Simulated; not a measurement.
CH6AlClO

The calculation's input:

```
crystal:
  periodic: [false, false, false]
  atoms:
    - {symbol: Al, position_ang: [-0.367960, -0.458457, 0.366687]}
    - {symbol: H, position_ang: [-0.154054, -2.011201, 0.648721]}
    - {symbol: C, position_ang: [-0.699561, 0.263202, -1.408909]}
    - {symbol: Cl, position_ang: [-1.273031, 0.629996, 2.001249]}
    - {symbol: H, position_ang: [2.018842, -0.569357, 1.201912]}
    - {symbol: O, position_ang: [1.472323, 0.159334, 0.884685]}
    - {symbol: H, position_ang: [-0.023000, -0.166333, -2.154401]}
    - {symbol: H, position_ang: [-0.581828, 1.350377, -1.435191]}
    - {symbol: H, position_ang: [-1.720462, 0.042815, -1.736407]}
    - {symbol: H, position_ang: [1.328830, 0.759623, 1.631654]}
basis:
  gaussian: {orbitals: def2-TZVPP}
hamiltonian: {xc: pbe0, dispersion: d4}
output: {orbitals: {seedname: orbitals}}
```

Run with:

```sh
dft run in.yaml --threads 4 --pin off --events-out ev --progress --plain --max-ram 9574MiB
```

The reactant side of a reaction path; geometry: PBE0-D4/def2-TZVP.

Theory: RKS PBE0-D4/def2-TZVPP.

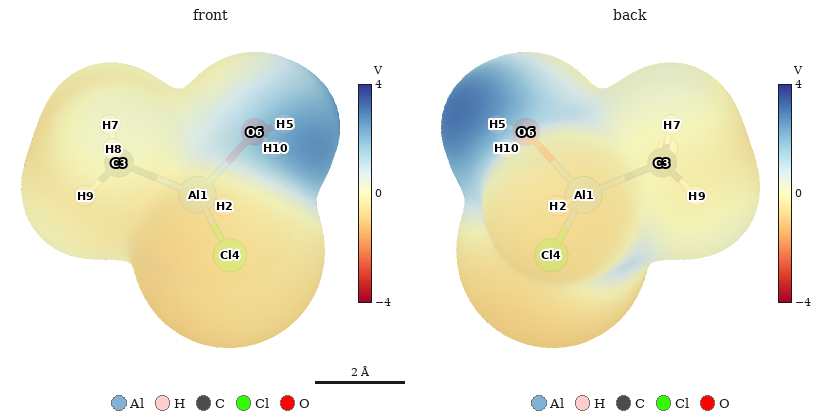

Figure 1. The molecular electrostatic potential painted on the density surface at 0.001 e/bohr³, seen from the front and from behind; red is negative and blue positive.

Describe the electrostatic potential map.

Answer. The most negative region (about −0.9 V) lies over Cl4, the most positive (about +3.1 V) over H5.

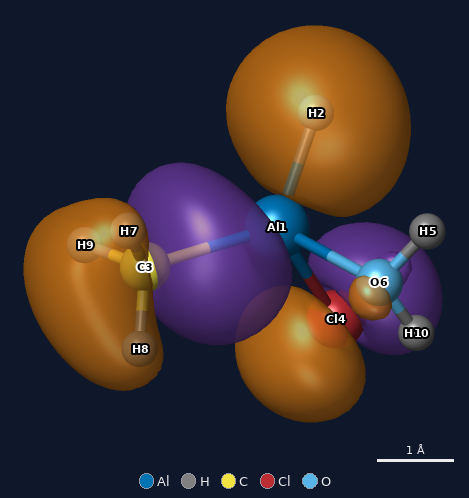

Figure 2. The HOMO at ±0.08 Å⁻³ᐟ² (orange and purple are the two phases), seen from one side.

Where does this orbital lie, and at what energy?

Answer. By Hirshfeld shares it lies mainly on C3 (about 30 %), Al1 (about 20 %), H2 (about 20 %) and Cl4 (about 15 %). Its energy is −7.55 eV.

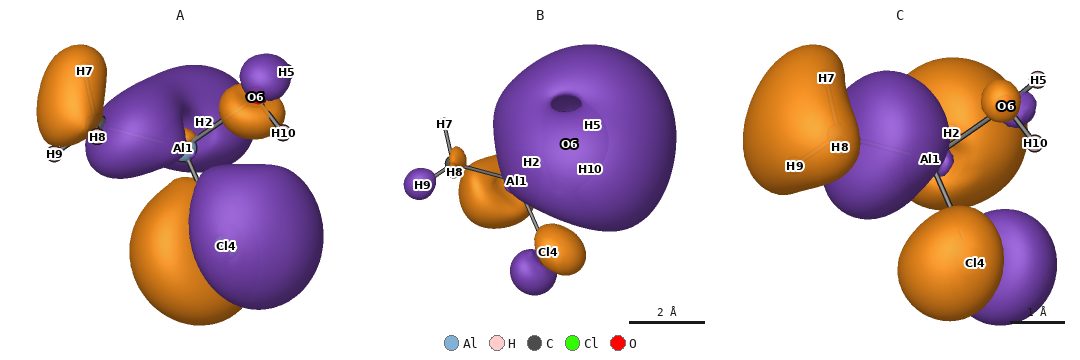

Figure 3. Three frontier orbitals at ±0.06 Å⁻³ᐟ² (orange and purple are the two phases), in no order.

Order the three orbitals by energy and name them.

Answer. A is the HOMO−1 (−8.63 eV). It lies mainly on Cl4 (about 70 %), Al1 (about 10 %) and H2 (about 5 %); largely a lone pair of Cl4. C is the HOMO (−7.55 eV). Its weight (Hirshfeld) is mainly on C3 (about 30 %), Al1 (about 20 %), H2 (about 20 %) and Cl4 (about 15 %). B is the LUMO (−0.44 eV). By Hirshfeld shares it lies mainly on H5 (about 35 %), H10 (about 20 %), O6 (about 20 %) and Al1 (about 20 %).

What is the HOMO–LUMO gap?

Answer. 7.11 eV between the orbital energies.

Run time: the PBE0-D4/def2-TZVPP run behind this (10 atoms in its input) needed 6 s of wall time on 4 threads of Intel Xeon at 2.5 GHz. The host was shared with other jobs. The program was a development build.
